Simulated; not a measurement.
# Band structures of AlAs, GaAs and InAs

AlAs, GaAs and InAs in single layers of one structure, each calculated with the PBE functional. They differ in one element alone, Al, Ga and In, which stand in one column of the periodic table. Each panel has its zero at its own valence-band top.

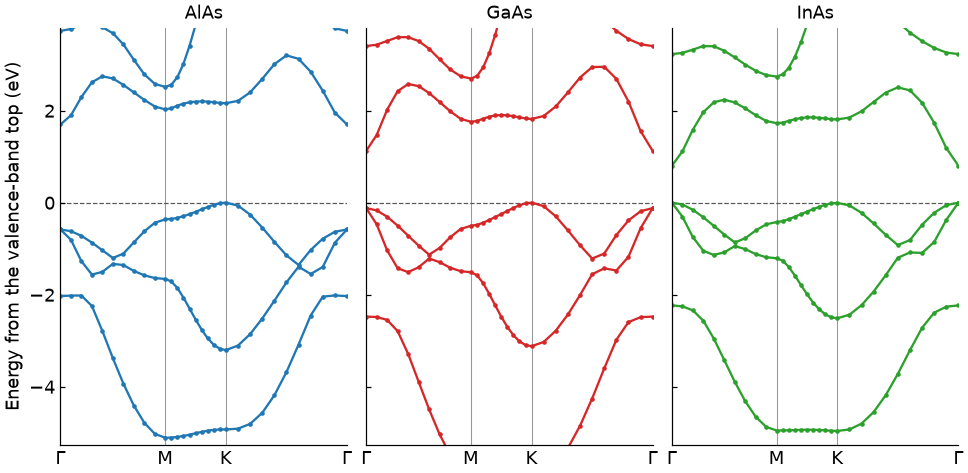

| compound | a (Å) | gap on the path (eV) | kind | valence top | conduction bottom |
| --- | --- | --- | --- | --- | --- |
| AlAs | 4.06 | 1.70 | indirect | K | Γ |
| GaAs | 4.04 | 1.12 | indirect | K | Γ |
| InAs | 4.36 | 0.80 | direct | Γ | Γ |

From AlAs to InAs the gap falls at each step, from 1.70 to 0.80 eV. AlAs is indirect, GaAs is indirect and InAs is direct. Spin–orbit coupling is left out, which matters most for the heaviest of them.

Wall times of the underlying runs (SCF and bands, PBE, 2 atoms, k-mesh 6×6×1, cutoff 420 eV), on shared hosts:

| formula | hardware | wall time |
| --- | --- | --- |
| AlAs | 8 threads of Arm Neoverse V1 | 1.7 s |
| GaAs | 4 threads of Arm Neoverse V1 | 3.4 s |
| InAs | 4 threads of Arm Neoverse V1 | 6.9 s |
